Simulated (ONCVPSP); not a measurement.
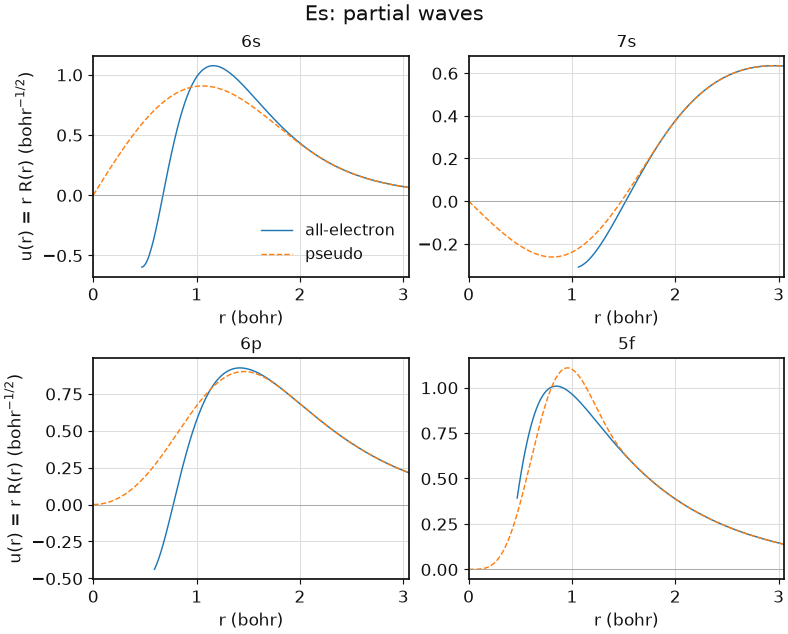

**Figure 1.** Partial waves u(r) = r R(r), all-electron (solid) and pseudo (dashed). The innermost oscillations of some all-electron curves aren't drawn. Reference configuration 5f11 6s2 6p6 7s0.5.

- Matching radii: 6s at 2.35 bohr; 7s at 2.35 bohr; 6p at 2.00 bohr; 5f at 1.60 bohr. The curves merge smoothly, so the plot gives these only roughly.
- Nodes of the pseudo-waves: 6s has no node; 7s has a node at about 1.5 bohr; 6p has no node; 5f has no node. A node in 7s is expected, since a lower shell of the same l is also in the valence and the two must stay orthogonal.
- Cutoffs needed: 39 Ha (loose) and 44 Ha (tight), as the cutoffs at which the residual kinetic energy of the hardest occupied pseudo-wave falls to 1 and 0.1 mHa per electron. The potential isn't sound: its ghost test gives GHOST(-) flagged for s at -16.9 eV; GHOST(+) flagged for p at 125.8 eV.

**Pseudopotential generation, with input and output: Es**

System: einsteinium (Es, Z = 99), core [Xe] 4f14 5d10, reference valence 5f11 6s2 6p6 7s0.5 (an ion of charge +1.5), valence charge 21.
Method: ONCV potential, Wu-Cohen, scalar-relativistic, made with ONCVPSP 4.0.1.

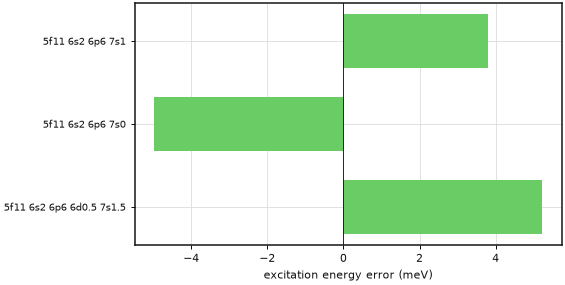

**Figure 2.** Errors, all-electron minus pseudo, of the energies of valence configurations relative to the unpolarised reference 5f11 6s2 6p6 7s0.5. Not all tests gave a result: 1 of 4 tests not solved.

- Worst configuration: 5f11 6s2 6p6 6d0.5 7s1.5 (neutral): the error is +5.2 meV on an all-electron energy of -10.38 eV relative to the reference, or 0.05 %.
- Errors in meV: 5f11 6s2 6p6 7s1: +3.8; 5f11 6s2 6p6 7s0: -5.0; 5f11 6s2 6p6 6d0.5 7s1.5: +5.2.
- Configurations within 10 meV and within 50 meV: 3 and 3 of 3.

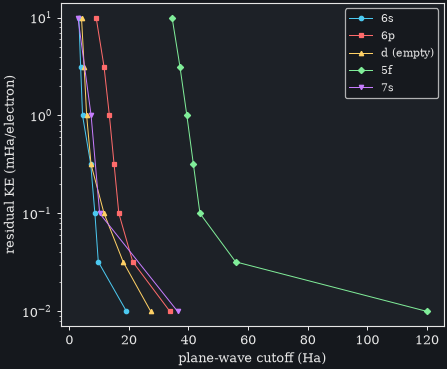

**Figure 3.** Residual kinetic energy of the pseudo-waves (the first of each channel, and further valence shells) beyond the plane-wave cutoff, as the generator prints it.

- Cutoffs for the occupied states: 39 Ha for 1 mHa and 44 Ha for 0.1 mHa per electron. The first is set by 5f.
- Hardest wave at 1 mHa per electron: 5f, with rc = 1.60 bohr and qcut = 9.5 1/bohr. The optimisation minimises, but can't always remove, the kinetic energy above qcut²/2 = 45.1 Ha, and a larger rc would as a rule soften the wave at some cost in transferability.
- Cutoffs for 1 mHa per electron: 5f: 39 Ha; 6p: 13 Ha; 7s: 7.3 Ha; d (empty): 5.8 Ha; 6s: 4.5 Ha.

Input and output of the run follow.

### The input
```
# ATOM AND REFERENCE CONFIGURATION
# atsym  z   nc   nv     iexc    psfile
  Es 99.00   13    4  -118130      upf
#
#   n    l    f
    1    0    2.00
    2    0    2.00
    2    1    6.00
    3    0    2.00
    3    1    6.00
    3    2   10.00
    4    0    2.00
    4    1    6.00
    4    2   10.00
    4    3   14.00
    5    0    2.00
    5    1    6.00
    5    2   10.00
    5    3   11.00
    6    0    2.00
    6    1    6.00
    7    0    0.50
#
# PSEUDOPOTENTIAL AND OPTIMIZATION
# lmax
    3
#
#   l,   rc,      ep,       ncon, nbas, qcut
    0    2.35    0.00    4    8    4.50
    1    2.00    0.00    4    7    5.90
    2    1.90    0.06    4    8    3.20
    3    1.60    0.00    3    8    9.50
#
# LOCAL POTENTIAL
# lloc, lpopt,  rc(5),   dvloc0
    4    5    1.40   -1.00
#
# VANDERBILT-KLEINMAN-BYLANDER PROJECTORs
# l, nproj, debl
    0    2    2.00
    1    2    2.40
    2    3    2.40
    3    1    2.40
#
# MODEL CORE CHARGE
# icmod, fcfact, rcfact
    2    0.45    1.20
#
# LOG DERIVATIVE ANALYSIS
# epsh1, epsh2, depsh
   -4.00    5.00    0.02
#
# OUTPUT GRID
# rlmax, drl
    6.00    0.01
#
# TEST CONFIGURATIONS
# ncnf
    4
# nvcnf
#   n    l    f
    4
    5    3   11.00
    6    0    2.00
    6    1    6.00
    7    0    2.00
#
    4
    5    3   11.00
    6    0    2.00
    6    1    6.00
    7    0    1.00
#
    4
    5    3   11.00
    6    0    2.00
    6    1    6.00
    7    0    0.00
#
    5
    5    3   11.00
    6    0    2.00
    6    1    6.00
    7    0    1.50
    6    2    0.50
#
```

Launched with:
```bash
oncvpsp.x < Es.dat > Es.out
```

### The program's output (extracts)
```
ONCVPSP  (Optimized Norm-Conservinng Vanderbilt PSeudopotential)
scalar-relativistic version 4.0.1

#   n    l    f        energy (Ha)
    1    0    2.00    -5.1219698E+03
    2    0    2.00    -9.8588886E+02
    2    1    6.00    -7.9423486E+02
    3    0    2.00    -2.5486221E+02
    3    1    6.00    -2.0262511E+02
    3    2   10.00    -1.6275375E+02
    4    0    2.00    -6.7876426E+01
    4    1    6.00    -5.0891269E+01
    4    2   10.00    -3.5707707E+01
    4    3   14.00    -2.0252459E+01
    5    0    2.00    -1.5809553E+01
    5    1    6.00    -1.0384912E+01
    5    2   10.00    -5.2161399E+00
    5    3   11.00    -5.5294640E-01
    6    0    2.00    -2.5285960E+00
    6    1    6.00    -1.2910186E+00
    7    0    0.50    -4.5220050E-01

Reference configufation results
  iterations    29
  all-electron total energy (Ha)   -3.38286027D+04

Begin loop to  construct optimized pseudo wave functions
and semi-local pseudopoentials for all angular momenta

Calculating optimized projector #   1

 for l=   0

    Fraction of norm inside rc  0.984986
    Optimizing pswf for qcut=   4.50 a_B^-1,  ecut=  10.12 Ha
    Residual kinetic energy error=  2.19D-05 Ha

    Energy error per electron        Cutoff
         Ha          eV             Ha
         0.01000     0.27211        3.22
         0.00100     0.02721        4.46
         0.00010     0.00272        8.60
         0.00001     0.00027       19.19

Calculating optimized projector #   2

 for l=   0

    Fraction of norm inside rc  0.155107
    Optimizing pswf for qcut=   4.50 a_B^-1,  ecut=  10.12 Ha
    Residual kinetic energy error=  1.02D-04 Ha

    Energy error per electron        Cutoff
         Ha          eV             Ha
         0.01000     0.27211        2.91
         0.00100     0.02721        7.33
         0.00010     0.00272       10.20
         0.00001     0.00027       36.33

   Wellstate for l =  1  n =  8
     eigenvalue =   1.1090
     asymptotic potential =   1.6090
     half-point radius =  3.9842

Calculating optimized projector #   1

 for l=   1

    Fraction of norm inside rc  0.779840
    Optimizing pswf for qcut=   5.89 a_B^-1,  ecut=  17.37 Ha
    Residual kinetic energy error=  4.96D-05 Ha

    Energy error per electron        Cutoff
         Ha          eV             Ha
         0.01000     0.27211        9.02
         0.00100     0.02721       13.46
         0.00010     0.00272       16.63
         0.00001     0.00027       33.75

Calculating optimized projector #   2

 for l=   1

    Fraction of norm inside rc  0.074438
    Optimizing pswf for qcut=   5.89 a_B^-1,  ecut=  17.37 Ha
    Residual kinetic energy error=  1.25D-04 Ha

    Energy error per electron        Cutoff
         Ha          eV             Ha
         0.01000     0.27211        8.28
         0.00100     0.02721       14.10
         0.00010     0.00272       17.80
         0.00001     0.00027       41.28

WARNING wellstate: moderately localized bound state found for n= 6 l=  2
WARNING scattering state with energy  0.05000000
WARNING will be used for the first projector

   Wellstate for l =  2  n =  7
     eigenvalue =   0.0500
     asymptotic potential =   0.5500
     half-point radius =  7.0901

   Wellstate for l =  2  n =  8
     eigenvalue =   2.4500
     asymptotic potential =   2.9500
     half-point radius =  3.5498

   Wellstate for l =  2  n =  9
     eigenvalue =   4.8500
     asymptotic potential =   5.3500
     half-point radius =  3.4649

Calculating optimized projector #   1

 for l=   2

    Fraction of norm inside rc  0.098993
    Optimizing pswf for qcut=   3.20 a_B^-1,  ecut=   5.12 Ha
    Residual kinetic energy error=  2.75D-03 Ha

    Energy error per electron        Cutoff
         Ha          eV             Ha
         0.01000     0.27211        4.11
         0.00100     0.02721        5.83
         0.00010     0.00272       11.67
         0.00001     0.00027       27.32

Calculating optimized projector #   2

 for l=   2

    Fraction of norm inside rc  0.096782
    Optimizing pswf for qcut=   3.20 a_B^-1,  ecut=   5.12 Ha
    Residual kinetic energy error=  1.15D-01 Ha

    Energy error per electron        Cutoff
         Ha          eV             Ha
         0.01000     0.27211        6.71
         0.00100     0.02721       10.95
         0.00010     0.00272       26.65
         0.00001     0.00027       79.45

Calculating optimized projector #   3

 for l=   2

    Fraction of norm inside rc  0.072932
    Optimizing pswf for qcut=   3.20 a_B^-1,  ecut=   5.12 Ha
    Residual kinetic energy error=  7.74D-01 Ha

    Energy error per electron        Cutoff
         Ha          eV             Ha
         0.01000     0.27211       10.88
         0.00100     0.02721       43.67
         0.00010     0.00272       99.59
         0.00001     0.00027      111.30

Calculating optimized projector #   1

 for l=   3

    Fraction of norm inside rc  0.833963
    Optimizing pswf for qcut=   9.49 a_B^-1,  ecut=  45.04 Ha
    Residual kinetic energy error=  5.40D-05 Ha

    Energy error per electron        Cutoff
         Ha          eV             Ha
         0.01000     0.27211       34.49
         0.00100     0.02721       39.45
         0.00010     0.00272       43.85
         0.00001     0.00027      119.91

Construct Vanderbilt / Kleinmman-Bylander projectors

B matrix Hermiticity error, ll=   0
   1   2    2.8072E-04

  Orthonormal projector coefficients  1.0002E+01  1.5126E+00

B matrix Hermiticity error, ll=   1
   1   2   -2.7237E-04

  Orthonormal projector coefficients  9.6205E+00  1.3863E+00

B matrix Hermiticity error, ll=   2
   1   2    1.2229E-04
   1   3   -2.0487E-04
   2   3    1.6865E-04

  Orthonormal projector coefficients  1.9687E+01  5.5424E+00  7.5118E-01

Model core correction analysis
  based on d2Exc/dn_idn_j

d2excae - all-electron derivatives

   -1.509689D-02   -1.426582D-02   -1.065147D-02   -2.996404D-03
   -1.426572D-02   -2.061835D-02   -1.628213D-02   -1.824154D-03
   -1.065132D-02   -1.628208D-02   -1.894788D-02   -6.131890D-03
   -3.002080D-03   -1.822463D-03   -6.138419D-03   -3.994260D-02

d2excps - pseudofunction derivatives with no core correction

   -2.565062D-02   -2.224308D-02   -1.474727D-02   -3.574278D-03
   -2.224316D-02   -3.092155D-02   -1.557837D-02   -3.255309D-03
   -1.474721D-02   -1.557853D-02   -1.949741D-02   -6.153067D-03
   -3.579963D-03   -3.255078D-03   -6.159549D-03   -4.012491D-02

rms 2nd derivative error    4.901913E-03

amplitude prefactor, scale prefactor
    9.0608    1.2174

d2excps - pseudofunction derivatives with core correction

   -1.798568D-02   -1.551310D-02   -1.269939D-02   -2.936954D-03
   -1.551311D-02   -1.557346D-02   -1.353085D-02   -1.588156D-03
   -1.269926D-02   -1.353071D-02   -1.868901D-02   -5.981034D-03
   -2.942619D-03   -1.586453D-03   -5.987525D-03   -3.993138D-02

rms 2nd derivative error    1.947217E-03

Pseudoatom total energy -142.383335

Diagnostic tests using Vanderbilt-Kleinman-Bylander pseudopotentials
  1 or more projectors used as specified by nproj input data

   l    rcore       rmatch      e in        delta e   norm test  slope test

   0   2.3557475   2.4272731  -2.5285960   0.0000007   1.0001589   1.0001436
   0   2.3557475   2.4272731  -0.4522005   0.0000014   0.9999776   0.9999667

   1   2.0043948   2.0652525  -1.2910186  -0.0000037   1.0001053   1.0001155
   1   2.0043948   2.0652525   1.1089814   0.0000281   1.0003722   1.0003722

   2   1.9107304   1.9687443   0.0500000   0.0000096   1.0001760   1.0001760
   2   1.9107304   1.9687443   2.4500000   0.0000051   1.0003810   1.0003810
   2   1.9107304   1.9687443   4.8500000   0.0001602   1.0004385   1.0004385

   3   1.6064158   1.6551901  -0.5529464  -0.0001046   0.9999625   0.9998582

 Testing for bound ghosts
   n   l    E NL Schr. Eq   E Basis Diag.   E Cutoff

   1   0       -2.528595       -2.528593     47.89
       0                       -0.621224     47.89  WARNING - GHOST(-)
   2   0       -0.452199       -0.446380     47.89

   2   1       -1.291022       -1.290999     55.50

   3   2       -0.351158       -0.335481    121.24

   4   3       -0.553051       -0.552252    114.98

 Testing for highly-localized positive-energy ghosts
       l    <radius>/rc     E Basis Diag.   E Cutoff

       1        0.696670        4.624387     55.50  WARNING - GHOST(+)

Test configuration 0

   n   l     f        eae           eps        diff
   1   0  2.0000-5121.96975896
   2   0  2.0000 -985.88886394
   2   1  6.0000 -794.23485895
   3   0  2.0000 -254.86220600
   3   1  6.0000 -202.62510784
   3   2 10.0000 -162.75374802
   4   0  2.0000  -67.87642612
   4   1  6.0000  -50.89126902
   4   2 10.0000  -35.70770699
   4   3 14.0000  -20.25245872
   5   0  2.0000  -15.80955349
   5   1  6.0000  -10.38491158
   5   2 10.0000   -5.21613986
   5   3 11.0000   -0.55294640   -0.55305102   -1.05D-04
   6   0  2.0000   -2.52859596   -2.52859527    6.87D-07
   6   1  6.0000   -1.29101863   -1.29102230   -3.67D-06
   7   0  0.5000   -0.45220050   -0.45219906    1.44D-06

    Total energies and differences
      AE_ref= -3.38286027D+04  AE_tst= -3.38286027D+04  dif=  0.00D+00
      PS_ref= -1.42383335D+02  PS_tst= -1.42383335D+02  dif= -3.41D-12
      PSP excitation error=  3.41D-12

Test configuration 1

psatom: WARNING lschvkbb convergence error n,l,iter=   4   3   2
ea(ii),et,emin,emax -1.555129E-01 -1.399616E-01 -1.399616E-01 -1.399616E-01
run_config: WARNING for fully non-local PS atom, stg. 2
 WARNING no output for configuration 2

Test configuration 2

   n   l     f        eae           eps        diff
   1   0  2.0000-5121.83085828
   2   0  2.0000 -985.75065561
   2   1  6.0000 -794.09664453
   3   0  2.0000 -254.72459393
   3   1  6.0000 -202.48750099
   3   2 10.0000 -162.61612526
   4   0  2.0000  -67.73872632
   4   1  6.0000  -50.75355534
   4   2 10.0000  -35.56999946
   4   3 14.0000  -20.11481450
   5   0  2.0000  -15.67178286
   5   1  6.0000  -10.24699808
   5   2 10.0000   -5.07796804
   5   3 11.0000   -0.41449341   -0.41417962    3.14D-04
   6   0  2.0000   -2.38882102   -2.38852100    3.00D-04
   6   1  6.0000   -1.15209403   -1.15225356   -1.60D-04
   7   0  1.0000   -0.34516434   -0.34510878    5.56D-05

    Total energies and differences
      AE_ref= -3.38286027D+04  AE_tst= -3.38288015D+04  dif= -1.99D-01
      PS_ref= -1.42383335D+02  PS_tst= -1.42582317D+02  dif= -1.99D-01
      PSP excitation error=  1.40D-04

Test configuration 3

   n   l     f        eae           eps        diff
   1   0  2.0000-5122.11745441
   2   0  2.0000 -986.03574684
   2   1  6.0000 -794.38174693
   3   0  2.0000 -255.00840066
   3   1  6.0000 -202.77129597
   3   2 10.0000 -162.89995449
   4   0  2.0000  -68.02271831
   4   1  6.0000  -51.03757564
   4   2 10.0000  -35.85400570
   4   3 14.0000  -20.39868494
   5   0  2.0000  -15.95590926
   5   1  6.0000  -10.53142043
   5   2 10.0000   -5.36292014
   5   3 11.0000   -0.69979799   -0.70024073   -4.43D-04
   6   0  2.0000   -2.67686771   -2.67701867   -1.51D-04
   6   1  6.0000   -1.43769159   -1.43746197    2.30D-04

    Total energies and differences
      AE_ref= -3.38286027D+04  AE_tst= -3.38283480D+04  dif=  2.55D-01
      PS_ref= -1.42383335D+02  PS_tst= -1.42128473D+02  dif=  2.55D-01
      PSP excitation error= -1.83D-04

Test configuration 4

   n   l     f        eae           eps        diff
   1   0  2.0000-5121.58242666
   2   0  2.0000 -985.50251882
   2   1  6.0000 -793.84848927
   3   0  2.0000 -254.47740412
   3   1  6.0000 -202.24032034
   3   2 10.0000 -162.36887003
   4   0  2.0000  -67.49140682
   4   1  6.0000  -50.50619870
   4   2 10.0000  -35.32263091
   4   3 14.0000  -19.86755475
   5   0  2.0000  -15.42416396
   5   1  6.0000   -9.99906797
   5   2 10.0000   -4.82940410
   5   3 11.0000   -0.16489197   -0.16365183    1.24D-03
   6   0  2.0000   -2.13677744   -2.13623746    5.40D-04
   6   1  6.0000   -0.90113862   -0.90113101    7.61D-06
   7   0  1.5000   -0.14940078   -0.14917276    2.28D-04
   6   2  0.5000   -0.02471093   -0.02466462    4.63D-05

    Total energies and differences
      AE_ref= -3.38286027D+04  AE_tst= -3.38289840D+04  dif= -3.81D-01
      PS_ref= -1.42383335D+02  PS_tst= -1.42764838D+02  dif= -3.82D-01
      PSP excitation error=  1.92D-04
```

### Results in brief

- outcome: generated, with a ghost state
- cutoffs needed: 39 Ha and 44 Ha (the cutoffs at which the residual kinetic energy of the hardest occupied pseudo-wave falls to 1 and 0.1 mHa per electron)
- ghost test: GHOST(-) flagged for s at -16.9 eV; GHOST(+) flagged for p at 125.8 eV
- configuration tests: 1 of 4 tests not solved
- rms error of d²Exc/dni dnj: 4.90 mHa without and 1.95 mHa with the model core
- largest excitation error among the tests solved: +5.2 meV (all-electron minus pseudo) for 5f11 6s2 6p6 6d0.5 7s1.5
- range over which the phases arctan(r R′/R) at the test radius agree within 0.05 rad (a looser test near the poles than one of phase shifts): p: up to about 4.3 Ha; d: over the whole range computed; f: up to about 1.3 Ha; s: not judged, the stored energies step over a narrow level
- hardware: 1 CPU thread, shared host
- wall time: 8.7 s

### Remarks

The potential has a bound ghost state, so it can't be used as it stands. Warnings of the program, in the generation or the tests: wellstate: moderately localized bound state found for n= 6 l= 2; psatom: WARNING lschvkbb convergence error n,l,iter= 4 3 2.
